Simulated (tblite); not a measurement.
Geometry relaxation, with input and output: C₃H₆O (charge +1) (part 1 of 2)

C₃H₆O, charge +1, multiplicity 2, computed with GFN2-xTB geometry optimisation, gas phase (tblite 0.8.0).

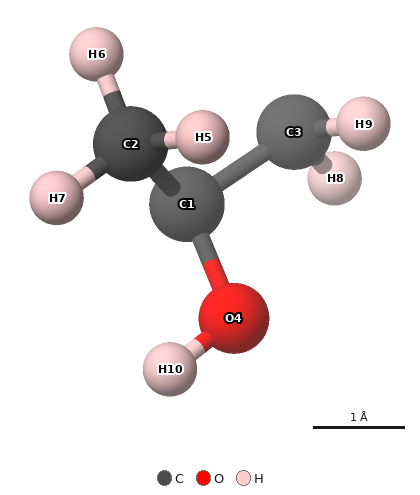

*The input geometry (ball-and-stick view, seen at a tilt; atoms are numbered from 1 in the order of the input).*

Bond lengths as drawn: C–C 1.53 to 1.56 Å, C–H 1.09 to 1.11 Å, C–O 1.42 Å and H–O 0.96 Å.

## Summary

- outcome: converged
- total energy: −354.1233 eV
- hardware: 1 CPU thread, shared host
- peak memory: 0.32 GiB

## The input
```
{"job": {"kind": "relax", "xc": "GFN2-xTB", "basis": "xTB"}, "charge": 1, "multiplicity": 2}
C     -0.089100    -0.018500     0.214100
C     -0.490400     1.248000    -0.595400
C      1.340100     0.077500     0.738600
O     -0.920300    -0.092100     1.358400
H     -0.384500     2.128800     0.073600
H      0.149800     1.364700    -1.467400
H     -1.523700     1.186700    -0.933100
H      1.578600    -0.793500     1.342400
H      1.442000     0.965400     1.375200
H     -1.843200    -0.172700     1.093300
```

The first line tells a small driver script what to run in tblite; the rest is the geometry in Å.

Command:
```bash
OMP_NUM_THREADS=1 python <driver script> task.json out
```

## Output
```
step      E/eV     max force
  0    -351.11149    7.636
  1    -352.21520    4.666
  2    -352.90483    2.502
  3    -353.06568    1.313
  4    -353.21840    1.539
  5    -353.39106    1.447
  6    -353.58109    1.528
  7    -353.68182    0.928
  8    -353.78265    0.828
  9    -353.82719    0.656
 10    -353.87245    0.571
 11    -353.90013    0.467
 12    -353.92915    0.575
 13    -353.96533    0.447
 14    -353.99618    0.371
 15    -354.00968    0.307
 16    -354.02238    0.334
 17    -354.03260    0.303
 18    -354.04343    0.340
 19    -354.05228    0.290
 20    -354.06090    0.321
 21    -354.06974    0.314
 22    -354.07870    0.338
 23    -354.08743    0.356
 24    -354.09379    0.303
 25    -354.09956    0.184
 26    -354.10393    0.191
 27    -354.10823    0.249
 28    -354.11268    0.208
 29    -354.11511    0.107
 30    -354.11637    0.110
 31    -354.11732    0.101
 32    -354.11831    0.107
 33    -354.11930    0.069
 34    -354.11964    0.047
 35    -354.11975    0.036
 36    -354.11984    0.032
 37    -354.12001    0.033
 38    -354.12020    0.044
 39    -354.12037    0.038
 40    -354.12050    0.036
 41    -354.12060    0.033
 42    -354.12069    0.033
 43    -354.12077    0.037
 44    -354.12084    0.026
 45    -354.12087    0.015
 46    -354.12089    0.014
 47    -354.12091    0.012
 48    -354.12092    0.013
 49    -354.12095    0.015
 50    -354.12099    0.021
 51    -354.12106    0.027
 52    -354.12113    0.029
 53    -354.12121    0.027
 54    -354.12130    0.026
 55    -354.12144    0.039
 56    -354.12170    0.061
 57    -354.12208    0.076
 58    -354.12239    0.055
 59    -354.12260    0.034
 60    -354.12270    0.035
 61    -354.12281    0.038
 62    -354.12294    0.037
 63    -354.12307    0.021
 64    -354.12310    0.016
 65    -354.12313    0.014
 66    -354.12317    0.020
 67    -354.12323    0.020
 68    -354.12327    0.011
 69    -354.12328    0.008
```

## Trajectory as extended XYZ (Å, eV, eV/Å), 47 of the 70 frames kept, from step=0 to step=69
```
10
Properties=species:S:1:pos:R:3:forces:R:3 step=0 energy=-351.11149
C    -0.0891   -0.0185    0.2141    0.2720   5.8330   4.9210
C    -0.4904    1.2480   -0.5954    0.1860  -2.0290  -0.3950
C     1.3401    0.0775    0.7386   -3.2420  -1.3970   0.5780
O    -0.9203   -0.0921    1.3584    2.1670  -1.9960  -3.5090
H    -0.3845    2.1288    0.0736   -0.0400  -0.6210  -0.3010
H     0.1498    1.3647   -1.4674    0.0270   0.0830   0.0410
H    -1.5237    1.1867   -0.9331   -0.0520   0.1040   0.0010
H     1.5786   -0.7935    1.3424    0.5790  -0.2400  -0.3650
H     1.4420    0.9654    1.3752    0.6930   0.0950  -1.0660
H    -1.8432   -0.1727    1.0933   -0.5890   0.1690   0.0960
10
Properties=species:S:1:pos:R:3:forces:R:3 step=2 energy=-352.90483
C    -0.0825    0.2114    0.3746   -0.1950   0.8190  -0.3700
C    -0.4841    1.1938   -0.6039   -0.2390   1.1870  -0.2660
C     1.2421    0.0435    0.7788    0.9900   0.4850   1.1150
O    -0.8863   -0.1900    1.2495   -1.4310  -1.8070   0.9740
H    -0.3877    2.0962    0.0496   -0.1060   0.0240  -0.5940
H     0.1536    1.3642   -1.4664    0.1780  -0.2390   0.0750
H    -1.5252    1.1854   -0.9323    0.0600  -0.3270   0.0880
H     1.6011   -0.8098    1.3265    0.0340  -0.4170  -0.2840
H     1.4762    0.9609    1.3239    1.0120   0.0720  -0.5760
H    -1.8478   -0.1613    1.0995   -0.3050   0.2040  -0.1620
10
Properties=species:S:1:pos:R:3:forces:R:3 step=3 energy=-353.06568
C    -0.0846    0.2590    0.3932   -0.5030  -0.7840   0.5920
C    -0.4871    1.2046   -0.6097   -0.2210   0.9050  -0.0080
C     1.2431    0.0459    0.8027    0.2550   0.5980   0.5600
O    -0.9035   -0.2338    1.2486   -0.2290  -0.8450  -0.0890
H    -0.3898    2.0919    0.0366   -0.1060   0.5690  -0.4080
H     0.1570    1.3603   -1.4650    0.2480  -0.2090  -0.0250
H    -1.5245    1.1800   -0.9307   -0.0920  -0.2950   0.0120
H     1.6050   -0.8189    1.3195   -0.0110  -0.4840  -0.1660
H     1.4978    0.9617    1.3070    1.2140   0.4180  -0.2770
H    -1.8540   -0.1563    1.0976   -0.5570   0.1280  -0.1890
10
Properties=species:S:1:pos:R:3:forces:R:3 step=4 energy=-353.21840
C    -0.0974    0.2912    0.4315   -0.1560  -1.2960   0.2610
C    -0.4939    1.2295   -0.6146    0.0470  -0.1530   0.6110
C     1.2429    0.0592    0.8357   -0.4500   0.2520   0.1990
O    -0.9188   -0.2918    1.2383   -0.3510  -0.1100  -0.5090
H    -0.3940    2.0997    0.0161   -0.0810   1.2130  -0.1170
H     0.1655    1.3526   -1.4645    0.1940  -0.2030   0.0240
H    -1.5262    1.1691   -0.9293   -0.2080  -0.2170  -0.0840
H     1.6091   -0.8378    1.3095   -0.1390  -0.1590  -0.2050
H     1.5438    0.9716    1.2849    1.3550   0.7260  -0.0710
H    -1.8716   -0.1490    1.0924   -0.2120  -0.0530  -0.1090
10
Properties=species:S:1:pos:R:3:forces:R:3 step=6 energy=-353.58109
C    -0.1320    0.2929    0.5179    0.2630  -0.7140  -0.0580
C    -0.5041    1.2704   -0.5825    0.2460  -1.0050   0.9530
C     1.2201    0.1086    0.9414   -0.6020   0.1580   0.1740
O    -0.9958   -0.4371    1.1899    0.2140   1.1740  -0.9540
H    -0.4102    2.2027   -0.0431   -0.1020   0.7380  -0.1620
H     0.1919    1.3173   -1.4501   -0.3620  -0.2450   0.7680
H    -1.5366    1.1286   -0.9290    0.3590   0.0270   0.1090
H     1.6055   -0.8816    1.2677   -0.3760   0.8980  -0.1530
H     1.7444    1.0312    1.2159    0.2800  -0.5770  -0.5370
H    -1.9238   -0.1387    1.0716    0.0790  -0.4540  -0.1410
10
Properties=species:S:1:pos:R:3:forces:R:3 step=8 energy=-353.78265
C    -0.1281    0.2628    0.5258   -0.0140   0.6890  -0.1170
C    -0.4969    1.2517   -0.5274   -0.0070   0.3470   0.0830
C     1.1966    0.1324    0.9816    0.2450   0.1460  -0.0620
O    -1.0159   -0.4375    1.1479   -0.0020  -0.0230   0.0420
H    -0.4212    2.2639   -0.0736   -0.0700  -0.3700  -0.2180
H     0.1824    1.2919   -1.4037   -0.1400  -0.2250   0.6310
H    -1.5193    1.1154   -0.9203    0.3850  -0.0430   0.3320
H     1.5852   -0.8512    1.2495   -0.1150   0.3440   0.1770
H     1.8210    1.0210    1.1674   -0.2070  -0.6210  -0.5070
H    -1.9445   -0.1561    1.0525   -0.0750  -0.2450  -0.3600
10
Properties=species:S:1:pos:R:3:forces:R:3 step=9 energy=-353.82719
C    -0.1267    0.2711    0.5295   -0.1270   0.5580   0.0610
C    -0.4945    1.2498   -0.5107   -0.1310   0.6310  -0.1240
C     1.1911    0.1398    0.9895    0.2540   0.1150  -0.1740
O    -1.0182   -0.4364    1.1335   -0.0670  -0.2020   0.2340
H    -0.4253    2.2724   -0.0851   -0.0380  -0.3370  -0.1120
H     0.1771    1.2813   -1.3796    0.1010  -0.1870   0.3470
H    -1.5076    1.1117   -0.9118    0.1850  -0.0800   0.3080
H     1.5780   -0.8362    1.2484   -0.0330   0.0390   0.2770
H     1.8360    1.0064    1.1451   -0.1100  -0.3330  -0.4260
H    -1.9505   -0.1656    1.0411   -0.0340  -0.2050  -0.3890
10
Properties=species:S:1:pos:R:3:forces:R:3 step=10 energy=-353.87245
C    -0.1305    0.2942    0.5487   -0.3560   0.0880   0.2800
C    -0.4952    1.2603   -0.4900   -0.1600   0.5340  -0.1240
C     1.1825    0.1539    1.0055    0.3460   0.0930  -0.2700
O    -1.0280   -0.4524    1.1124    0.0860   0.0350   0.2110
H    -0.4322    2.2871   -0.1057   -0.0020  -0.0530   0.0650
H     0.1763    1.2623   -1.3446    0.3580  -0.1210   0.0020
H    -1.4926    1.1021   -0.8964   -0.1420  -0.0780   0.1980
H     1.5690   -0.8225    1.2483   -0.0430  -0.1090   0.3450
H     1.8719    0.9896    1.1031   -0.1640  -0.1690  -0.3340
H    -1.9620   -0.1801    1.0186    0.0770  -0.2190  -0.3740
10
Properties=species:S:1:pos:R:3:forces:R:3 step=12 energy=-353.92915
C    -0.1475    0.3309    0.5870   -0.0360  -0.2550   0.1880
C    -0.5016    1.2913   -0.4646    0.0490  -0.2790  -0.0400
C     1.1798    0.1715    1.0093   -0.0010  -0.1230  -0.2740
O    -1.0364   -0.4671    1.0959    0.1660   0.2920   0.2150
H    -0.4414    2.3121   -0.1271    0.0290   0.5180   0.2480
H     0.1950    1.2298   -1.2957    0.3130   0.0130  -0.1230
H    -1.4827    1.0861   -0.8655   -0.4160   0.0410  -0.0230
H     1.5528   -0.8067    1.2687   -0.1080  -0.1350   0.3280
H     1.9136    0.9609    1.0259   -0.0900   0.1490  -0.2390
H    -1.9722   -0.2145    0.9660    0.0930  -0.2210  -0.2790
10
Properties=species:S:1:pos:R:3:forces:R:3 step=14 energy=-353.99618
C    -0.1582    0.3536    0.6153    0.2390  -0.0590  -0.2260
C    -0.5055    1.3115   -0.4497    0.0850  -0.2640   0.0590
C     1.1822    0.1678    0.9748   -0.0490  -0.2270   0.1640
O    -1.0318   -0.4471    1.1186   -0.2340   0.0340   0.2170
H    -0.4466    2.3528   -0.1229    0.0070  -0.0270   0.0250
H     0.2337    1.2021   -1.2538   -0.1280   0.2030   0.0050
H    -1.4987    1.0792   -0.8322   -0.0230   0.2470  -0.1030
H     1.5281   -0.7956    1.3254   -0.1230  -0.0300   0.1740
H     1.9245    0.9397    0.9354    0.0770   0.2600  -0.2530
H    -1.9683   -0.2697    0.8889    0.1510  -0.1390  -0.0620
10
Properties=species:S:1:pos:R:3:forces:R:3 step=15 energy=-354.00968
C    -0.1549    0.3509    0.6118    0.0980  -0.0450  -0.1860
C    -0.5047    1.3095   -0.4501    0.0300  -0.1020   0.0530
C     1.1841    0.1594    0.9648    0.0370  -0.0860   0.2420
O    -1.0312   -0.4356    1.1329   -0.1520  -0.0480   0.1520
H    -0.4461    2.3561   -0.1165    0.0050  -0.2220  -0.0310
H     0.2391    1.2042   -1.2511   -0.1820   0.2150  -0.0090
H    -1.5048    1.0851   -0.8296    0.1090   0.2490  -0.0840
H     1.5219   -0.7956    1.3425   -0.0840  -0.0310   0.1450
H     1.9178    0.9424    0.9203    0.0810   0.1510  -0.2550
H    -1.9620   -0.2821    0.8751    0.0560  -0.0820  -0.0290
10
Properties=species:S:1:pos:R:3:forces:R:3 step=16 energy=-354.02238
C    -0.1509    0.3441    0.6051   -0.0250  -0.0540  -0.0290
C    -0.5035    1.3053   -0.4498   -0.0220   0.0470   0.0040
C     1.1871    0.1505    0.9599    0.1050   0.1490   0.2250
O    -1.0317   -0.4247    1.1490   -0.0320  -0.0860   0.0290
H    -0.4452    2.3548   -0.1105    0.0140  -0.3320  -0.0330
H     0.2405    1.2114   -1.2502   -0.1770   0.1960  -0.0480
H    -1.5087    1.0961   -0.8295    0.1740   0.2080  -0.0620
H     1.5148   -0.7970    1.3613   -0.0260  -0.0290   0.1370
H     1.9126    0.9485    0.9023    0.0090  -0.0630  -0.2300
H    -1.9557   -0.2947    0.8623   -0.0200  -0.0360   0.0070
10
Properties=species:S:1:pos:R:3:forces:R:3 step=18 energy=-354.04343
C    -0.1465    0.3334    0.6012   -0.1280  -0.0450   0.1800
C    -0.5018    1.2986   -0.4452   -0.0100   0.0660  -0.0630
C     1.1924    0.1470    0.9684    0.0430   0.2390   0.0850
O    -1.0349   -0.4155    1.1685    0.1090  -0.0920  -0.1580
H    -0.4436    2.3407   -0.1039    0.0600  -0.1270   0.1240
H     0.2336    1.2315   -1.2483   -0.0240   0.0970  -0.1670
H    -1.5052    1.1238   -0.8320    0.0190   0.0350  -0.0620
H     1.5003   -0.7972    1.3998    0.0400   0.1290   0.1060
H     1.9135    0.9517    0.8520   -0.0690  -0.3120  -0.1150
H    -1.9485   -0.3197    0.8393   -0.0410   0.0110   0.0720
10
Properties=species:S:1:pos:R:3:forces:R:3 step=20 energy=-354.06090
C    -0.1491    0.3343    0.6139   -0.0290  -0.0390  -0.0150
C    -0.4999    1.2953   -0.4409    0.0190  -0.0130  -0.0600
C     1.1916    0.1583    0.9887   -0.1150   0.0180  -0.0510
O    -1.0362   -0.4245    1.1669    0.0390  -0.0700  -0.1120
H    -0.4393    2.3258   -0.0947    0.0930   0.1830   0.2470
H     0.2255    1.2506   -1.2523    0.0800  -0.0110  -0.1410
H    -1.4991    1.1455   -0.8369   -0.1320  -0.0990  -0.0480
H     1.4908   -0.7851    1.4344    0.0440   0.2330   0.1060
H     1.9224    0.9338    0.7963   -0.0120  -0.2120  -0.0150
H    -1.9475   -0.3396    0.8244    0.0130   0.0090   0.0900
10
Properties=species:S:1:pos:R:3:forces:R:3 step=21 energy=-354.06974
C    -0.1516    0.3361    0.6200    0.0060  -0.0360  -0.1900
C    -0.4988    1.2947   -0.4410    0.0080   0.0110  -0.0390
C     1.1883    0.1649    0.9968   -0.1620  -0.1240  -0.0680
O    -1.0352   -0.4316    1.1631   -0.0300  -0.0560  -0.0550
H    -0.4343    2.3210   -0.0828    0.0880   0.2050   0.2210
H     0.2237    1.2599   -1.2583    0.0620  -0.0450  -0.0520
H    -1.4989    1.1536   -0.8401   -0.1090  -0.1170  -0.0150
H     1.4877   -0.7718    1.4554    0.0300   0.2180   0.1210
H     1.9250    0.9169    0.7674    0.0810  -0.0570  -0.0080
H    -1.9466   -0.3493    0.8193    0.0260   0.0010   0.0860
10
Properties=species:S:1:pos:R:3:forces:R:3 step=22 energy=-354.07870
C    -0.1557    0.3376    0.6245    0.0500  -0.0050  -0.3340
C    -0.4979    1.2971   -0.4396   -0.0210   0.0650  -0.0200
C     1.1825    0.1705    1.0033   -0.0340  -0.0950  -0.1220
O    -1.0346   -0.4385    1.1597   -0.1560  -0.0580  -0.0350
H    -0.4276    2.3215   -0.0656    0.0680   0.1120   0.1390
H     0.2246    1.2677   -1.2610    0.0060  -0.0500   0.0500
H    -1.5003    1.1610   -0.8410   -0.0380  -0.0930   0.0200
H     1.4818   -0.7508    1.4877    0.0220   0.1580   0.1490
H     1.9318    0.8943    0.7241    0.0300  -0.0360   0.0420
H    -1.9453   -0.3661    0.8077    0.0720   0.0010   0.1120
10
Properties=species:S:1:pos:R:3:forces:R:3 step=24 energy=-354.09379
C    -0.1614    0.3312    0.6095    0.0460   0.0140  -0.2620
C    -0.4977    1.3066   -0.4405   -0.0550   0.0970   0.0120
C     1.1708    0.1743    1.0022    0.2520  -0.0640  -0.1550
O    -1.0337   -0.4455    1.1550   -0.1230  -0.0830  -0.0650
H    -0.4081    2.3202   -0.0163   -0.0120  -0.1150  -0.0930
H     0.2250    1.2859   -1.2669   -0.0780   0.0000   0.1600
H    -1.5044    1.1762   -0.8420    0.0660   0.0290   0.0640
H     1.4700   -0.6950    1.5712   -0.0280   0.0860   0.1380
H     1.9371    0.8430    0.6378   -0.0260  -0.0040   0.1040
H    -1.9383   -0.4026    0.7900   -0.0400   0.0400   0.0990
10
Properties=species:S:1:pos:R:3:forces:R:3 step=26 energy=-354.10393
C    -0.1589    0.3198    0.5832    0.0140  -0.0460   0.1140
C    -0.5002    1.3127   -0.4423   -0.0130  -0.0600   0.0110
C     1.1733    0.1658    0.9877    0.0500  -0.0660  -0.0940
O    -1.0337   -0.4455    1.1489    0.1070  -0.0820  -0.1350
H    -0.4012    2.3155   -0.0016   -0.0430  -0.0470  -0.0930
H     0.2205    1.2914   -1.2636    0.0100   0.0530   0.0050
H    -1.5041    1.1801   -0.8405   -0.0470   0.0890   0.0220
H     1.4672   -0.6711    1.6027   -0.0370   0.0100   0.1170
H     1.9369    0.8324    0.6284    0.0920   0.0760   0.0060
H    -1.9404   -0.4068    0.7969   -0.1340   0.0740   0.0460
10
Properties=species:S:1:pos:R:3:forces:R:3 step=27 energy=-354.10823
C    -0.1570    0.3127    0.5724    0.0100  -0.0620   0.2070
C    -0.5017    1.3133   -0.4428    0.0100  -0.1170   0.0110
C     1.1765    0.1615    0.9821   -0.0320  -0.0140  -0.1010
O    -1.0335   -0.4517    1.1400    0.2060  -0.0700  -0.1210
H    -0.3987    2.3109    0.0022   -0.0490   0.0270  -0.0550
H     0.2164    1.2969   -1.2633    0.0670   0.0490  -0.0640
H    -1.5042    1.1848   -0.8408   -0.1060   0.0840   0.0150
H     1.4656   -0.6592    1.6194   -0.0320  -0.0220   0.1050
H     1.9417    0.8295    0.6254    0.0580   0.0430  -0.0040
H    -1.9457   -0.4045    0.8052   -0.1320   0.0830   0.0070
10
Properties=species:S:1:pos:R:3:forces:R:3 step=28 energy=-354.11268
C    -0.1547    0.3043    0.5618    0.0060  -0.0640   0.1980
C    -0.5034    1.3127   -0.4439    0.0310  -0.1250   0.0080
C     1.1805    0.1567    0.9735   -0.0530  -0.0710   0.0320
O    -1.0304   -0.4628    1.1277    0.1110  -0.0530  -0.1230
H    -0.3954    2.3045    0.0087   -0.0580   0.0830  -0.0290
H     0.2128    1.3064   -1.2649    0.0870   0.0260  -0.0910
H    -1.5069    1.1938   -0.8411   -0.1170   0.0640   0.0250
H     1.4624   -0.6424    1.6482   -0.0620   0.0660  -0.0240
H     1.9482    0.8234    0.6156    0.0190  -0.0020  -0.0140
H    -1.9535   -0.4023    0.8144    0.0350   0.0760   0.0170
10
Properties=species:S:1:pos:R:3:forces:R:3 step=30 energy=-354.11637
C    -0.1536    0.3001    0.5624    0.0060  -0.0270  -0.0190
C    -0.5038    1.3092   -0.4445    0.0140  -0.0030   0.0030
C     1.1821    0.1550    0.9723    0.0080  -0.0120   0.0460
O    -1.0273   -0.4788    1.1119    0.0420  -0.0280  -0.0070
H    -0.3959    2.3028    0.0090   -0.0530   0.0370  -0.0400
H     0.2124    1.3128   -1.2696    0.0280  -0.0180  -0.0040
H    -1.5118    1.2004   -0.8408   -0.0260   0.0250   0.0600
H     1.4597   -0.6309    1.6631   -0.0490   0.0360  -0.0240
H     1.9555    0.8182    0.6114   -0.0700  -0.0560   0.0040
H    -1.9581   -0.3944    0.8245    0.0990   0.0450  -0.0180
10
Properties=species:S:1:pos:R:3:forces:R:3 step=32 energy=-354.11831
C    -0.1532    0.3015    0.5657    0.0190   0.0070  -0.1050
C    -0.5031    1.3094   -0.4424   -0.0160   0.0650  -0.0050
C     1.1810    0.1547    0.9726    0.0580  -0.0030   0.0580
O    -1.0230   -0.4835    1.1089   -0.0280  -0.0370   0.0210
H    -0.4008    2.3084    0.0053   -0.0250  -0.0240  -0.0490
H     0.2175    1.3100   -1.2668   -0.0480  -0.0130   0.0400
H    -1.5153    1.2030   -0.8330    0.0380   0.0080   0.0390
H     1.4538   -0.6262    1.6693   -0.0210   0.0140  -0.0030
H     1.9541    0.8111    0.6020   -0.0340  -0.0390   0.0110
H    -1.9516   -0.3940    0.8181    0.0560   0.0220  -0.0060
10
Properties=species:S:1:pos:R:3:forces:R:3 step=33 energy=-354.11930
C    -0.1518    0.2992    0.5622    0.0200   0.0120  -0.0650
C    -0.5033    1.3109   -0.4408   -0.0210   0.0560  -0.0050
C     1.1812    0.1535    0.9723    0.0490   0.0050   0.0400
O    -1.0195   -0.4896    1.1036   -0.0280  -0.0170   0.0120
H    -0.4038    2.3111    0.0040   -0.0020  -0.0230  -0.0290
H     0.2186    1.3099   -1.2639   -0.0620  -0.0030   0.0230
H    -1.5171    1.2069   -0.8266    0.0310  -0.0050   0.0100
H     1.4481   -0.6172    1.6812   -0.0030  -0.0040   0.0070
H     1.9545    0.8029    0.5923   -0.0040  -0.0270   0.0130
H    -1.9476   -0.3933    0.8155    0.0200   0.0050  -0.0060
10
Properties=species:S:1:pos:R:3:forces:R:3 step=34 energy=-354.11964
C    -0.1508    0.2972    0.5588    0.0110   0.0090  -0.0140
C    -0.5037    1.3122   -0.4401   -0.0140   0.0260   0.0010
C     1.1815    0.1531    0.9727    0.0290   0.0080   0.0140
O    -1.0182   -0.4931    1.1001    0.0040   0.0030   0.0000
H    -0.4045    2.3116    0.0042    0.0060  -0.0040  -0.0110
H     0.2174    1.3107   -1.2628   -0.0470   0.0020  -0.0030
H    -1.5174    1.2092   -0.8242    0.0060  -0.0100  -0.0030
H     1.4456   -0.6116    1.6887    0.0020  -0.0110   0.0130
H     1.9555    0.7980    0.5872    0.0060  -0.0220   0.0170
H    -1.9461   -0.3930    0.8152   -0.0040  -0.0010  -0.0140
```

The GFN2-xTB geometry optimisation behind this (10 atoms in its input) needed 0.15 s of wall time on one thread of Arm Neoverse V2. The machine was shared, so the time is rough.
